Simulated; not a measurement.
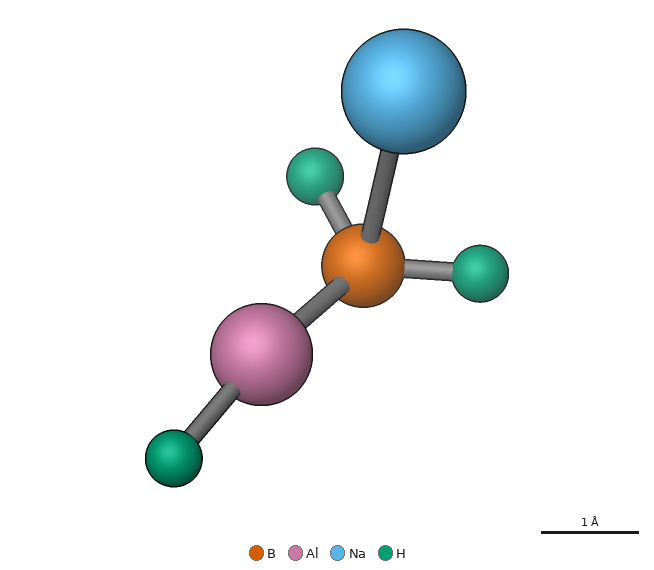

Rendered structure (ball-and-stick style).

What does the picture show?

The molecule is AlBH3Na. This geometry has Cs symmetry.

More results for the same structure follow; atom numbers are the same in all pictures, views and colours differ. Computed geometry: PBE0-D4/def2-TZVP optimisation. No frequency run is at hand to confirm it as a minimum.

Geometry

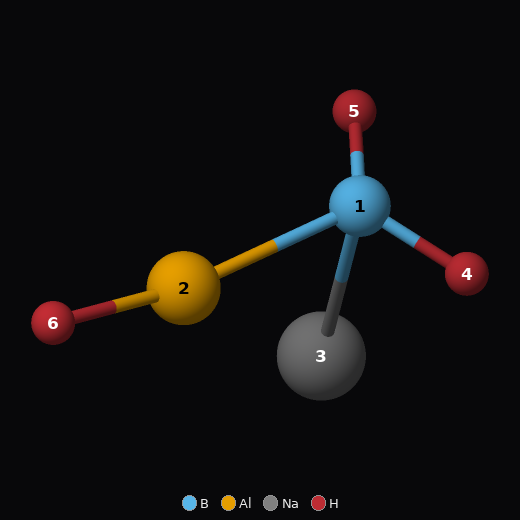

Atoms carry their numbers in the input. No frequency run is at hand to confirm it as a minimum.

Give these bond angles: Al2–B1–Na3, Al2–B1–H4, Na3–B1–H4, H4–B1–H5, B1–Al2–H6.

| angle | degrees |
| --- | --- |
| Al2–B1–Na3 | 86.1 |
| Al2–B1–H4 | 119.1 |
| Na3–B1–H4 | 82.6 |
| H4–B1–H5 | 118.4 |
| B1–Al2–H6 | 161.7 |

Electronic properties

No frequency run is at hand to confirm it as a minimum. Level of theory: RKS PBE0-D4/def2-TZVPP.

Predict the main results.

- HOMO energy (Kohn–Sham orbital): −4.41 eV
- LUMO energy (Kohn–Sham orbital): −1.35 eV
- HOMO–LUMO gap: 3.06 eV

Charges

The questions are on Mulliken charges. No frequency run is at hand to confirm it as a minimum. Level of theory: RKS PBE0-D4/def2-TZVP.

Which atom carries the highest charge (most positive or least negative)?

Na3 (0.41 e).

And the lowest?

B1 (−0.55 e).

List the Mulliken charges.

| atom | value (e) |
| --- | --- |
| B1 | −0.55 |
| Al2 | 0.16 |
| Na3 | 0.41 |
| H4 | 0.03 |
| H5 | 0.03 |
| H6 | −0.08 |

Dipole moment

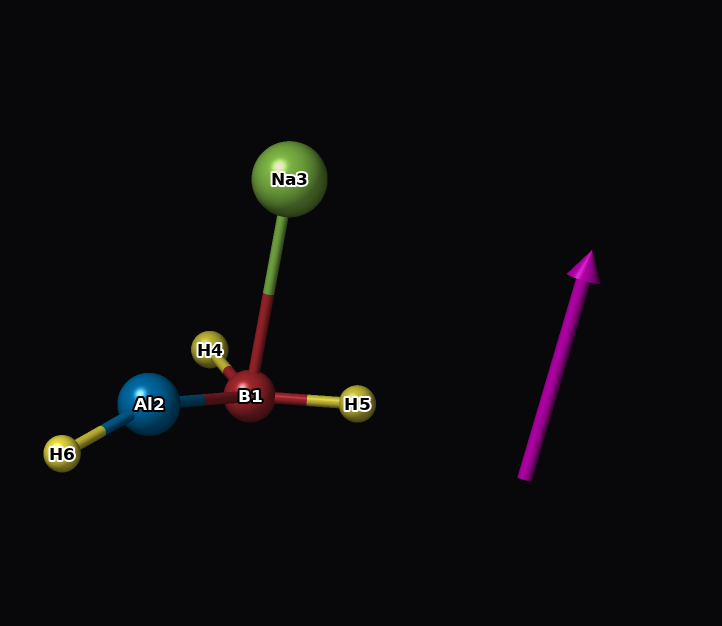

The arrow beside the molecule shows the direction of the dipole moment, from the negative to the positive end (its length means nothing). No frequency run is at hand to confirm it as a minimum. Method: RKS PBE0-D4/def2-TZVP.

How large is the dipole moment?

5.26 D; it points from the side of H6 to the side of Na3 (the outermost atoms at the two ends).

Mulliken values depend strongly on the basis set and can even reverse the polarity of a bond.

Wall times with 6 atoms in the input: PBE0-D4/def2-TZVPP, 1.7 s; PBE0-D4/def2-TZVP relaxation, 50 s. They ran on 2 threads of Arm Neoverse V2. Launch command: `dft run in.yaml --threads 2 --pin off --events-out ev --progress --plain --max-ram 4352MiB`. Each time covers all that its run computed. The hosts were shared with other jobs. The program was a development build.
